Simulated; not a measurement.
## Electronic structure of C6H12Cl4Si4 (SMILES Cl[SiH]1C[Si]2(Cl)C[Si]3(Cl)CC1[Si](Cl)(C3)C2) in real space

| atom | x (Å) | y (Å) | z (Å) |
| --- | --- | --- | --- |
| C | -1.6551 | 0.3259 | 1.8334 |
| C | -0.4275 | -2.0932 | 0.3717 |
| C | -1.7221 | -0.0874 | -1.6399 |
| C | -1.0191 | 1.1959 | -1.0597 |
| C | 1.0792 | -0.7032 | -1.8754 |
| C | 1.2642 | 0.4275 | 0.9245 |
| Cl | -0.8486 | 3.3867 | 1.2814 |
| Cl | 0.4882 | -1.5239 | 3.4104 |
| Cl | -1.0625 | -3.1430 | -2.6421 |
| Cl | 1.9835 | 2.4731 | -1.5383 |
| Si | -1.8344 | 1.6934 | 0.5547 |
| Si | -0.0953 | -0.6914 | 1.5853 |
| Si | -0.5349 | -1.5430 | -1.4195 |
| Si | 0.8604 | 0.8637 | -0.8586 |
| H | -3.2627 | 2.0672 | 0.3448 |
| H | -1.6379 | 0.7953 | 2.8327 |
| H | -2.5388 | -0.3368 | 1.8126 |
| H | 0.3993 | -2.8239 | 0.4481 |
| H | -1.3456 | -2.6274 | 0.6752 |
| H | -2.7182 | -0.2775 | -1.1966 |
| H | -1.9033 | 0.0379 | -2.7215 |
| H | -1.1342 | 2.0489 | -1.7532 |
| H | 1.0956 | -0.4738 | -2.9554 |
| H | 1.9888 | -1.2700 | -1.6202 |
| H | 1.3273 | 1.3318 | 1.5543 |
| H | 2.2451 | -0.0780 | 0.9655 |

Geometry: r2SCAN-D4/def2-SVP.

All numbers below come from isolated molecule in a Gaussian basis; Kohn-Sham density functional theory, functional PBE0.

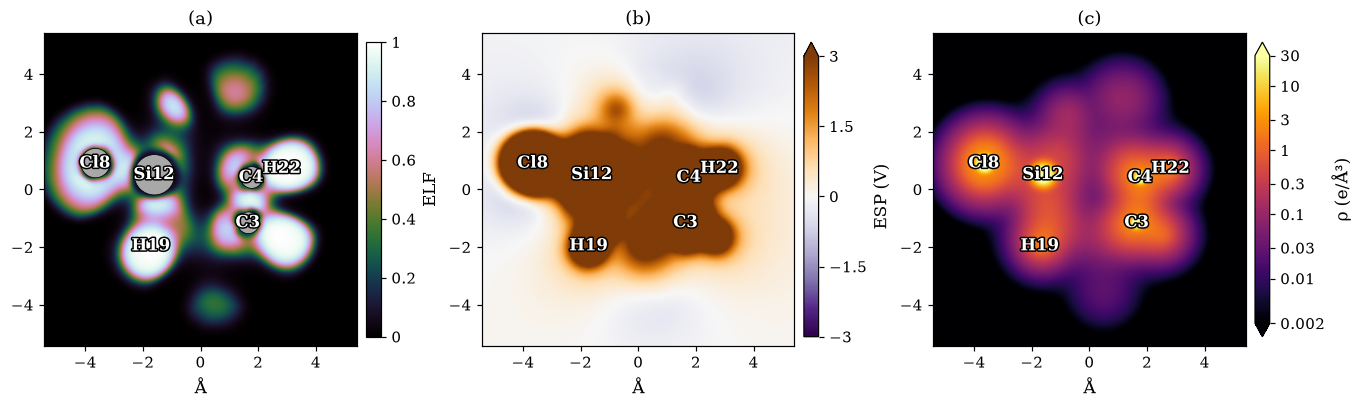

Figure 1. (a) ELF; (b) electrostatic potential; (c) total electron density on the plane of atoms C3, C4 and H22. Grey discs cover the atomic cores in the ELF map.

> Read the bonding off the picture.

The section cuts through C, Cl, Si and H sites. C–C (1.57 Å): the density is about 1.4 e/Å³ at the midpoint; the ELF peaks at about 0.95 between the atoms, as expected for a shared electron pair. Si–Cl (2.09 Å): ρ at the midpoint is about 0.81 e/Å³; the ELF peaks at about 0.90 between the atoms: a shared but strongly polarised pair. C–H (1.11 Å): the density is about 1.8 e/Å³ at the midpoint; the ELF climbs to about 1 towards the hydrogen, as it does in any bond to H; an ordinary covalent bond to hydrogen. The ELF also peaks beside Cl8, away from the bonds: lone-pair regions. In this plane, outside the dense part of the molecule, the potential is most negative (−0.6 V) near Cl7, which lies off the plane.

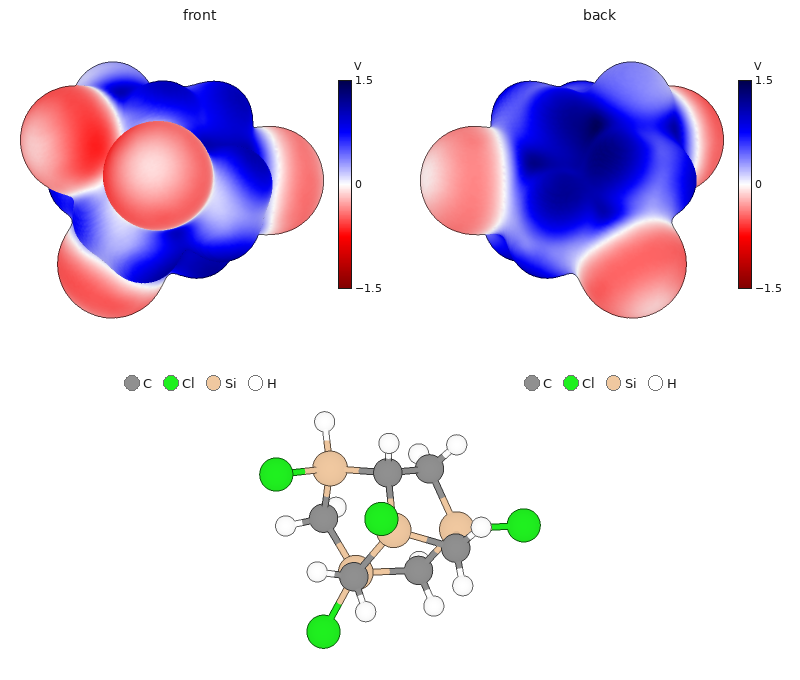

Figure 2. The electrostatic potential painted on the density surface at 0.002 e/bohr³, seen from the front and from behind; red is negative and blue positive. The bare structure is drawn below in the same view.

> Describe the electrostatic potential map.

The most negative region (about −0.6 V) lies over Cl7 and Cl10, the most positive (about +1.3 V) over Si11, H17 and H20.

> What dipole moment does the calculation give?

Its dipole moment is 1.70 D.

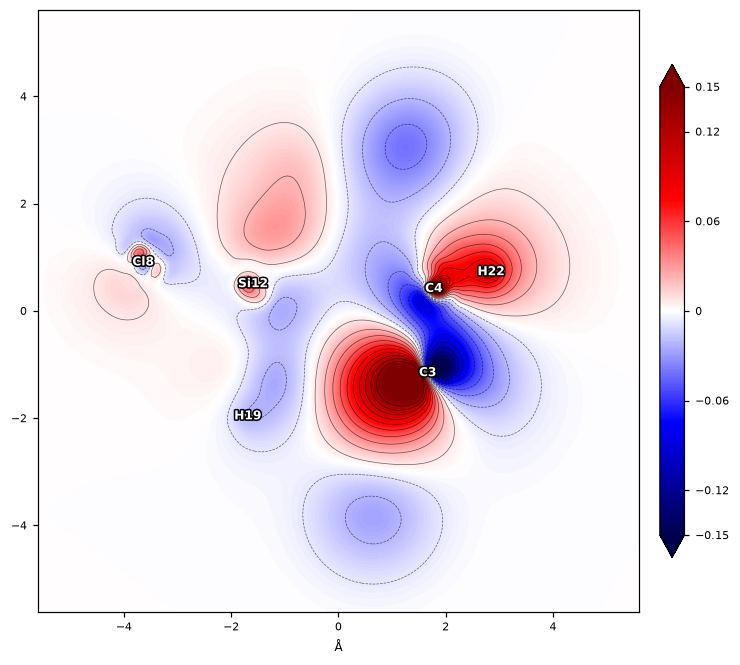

Figure 3. The HOMO on the plane of atoms C3, C4 and H22 (values in Å⁻³ᐟ²; the overall sign is arbitrary).

> What is the character of this orbital?

By Hirshfeld shares it lies mainly on C4 (about 15 %), C5 (about 15 %), Cl10 (about 10 %), C3 (about 10 %), Si14 (about 10 %) and Cl9 (about 10 %). Its energy is −7.89 eV.

The run behind this (26 atoms in its input) needed 5.7 s on 8 threads of Intel Xeon 6975P-C (Granite Rapids). The command was `dft run input.yaml --threads 8 --pin off --max-ram 13920MiB --events-out events.jsonl --progress --plain --runs-dir runs`. The host was shared, so the time is rough. The program was a development build.
